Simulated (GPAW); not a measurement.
# Eigenchannels: Ti chain with one Pd atom in line

The transmission of a Ti chain with one Pd atom in line is taken apart here into eigenchannels, independent ways through the junction (PBE in GPAW, DZP basis). They are numbered by size at each energy, so that one number can stand for different waves at different energies. Both spins are treated alike.

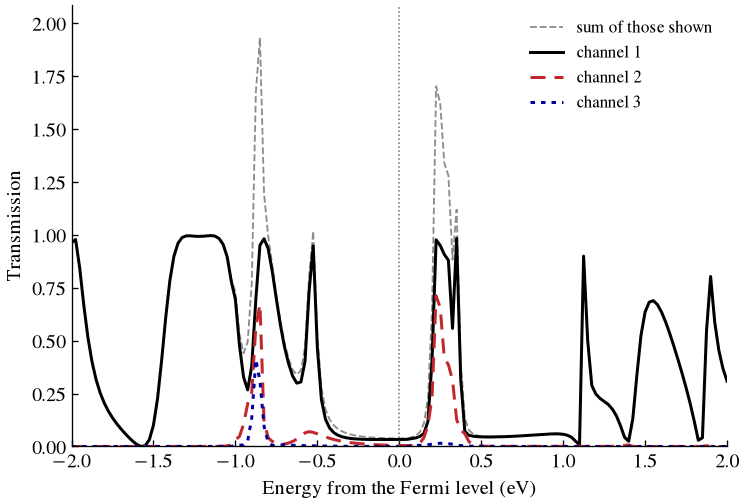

At the Fermi level channel 1, channel 2 and channel 3 pass 0.03, 0.00 and 0.00 of an electron wave for each spin; at low temperature one of them carries about 85 % of the current. The leads are straight, evenly spaced chains, which a free chain of such atoms needn't be. Between the leads the chain isn't straight: an atom stands 0.3 Å off the axis.

Values given without a source come from calculations.

The run (GPAW, transmission, PBE, LCAO, Ti16Pd, 17 atoms, k-mesh 1×1×2, basis dzp, transverse mesh 1×1) took 5.7 min on 1 thread of Intel Xeon Platinum 8488C (Sapphire Rapids), shared host.
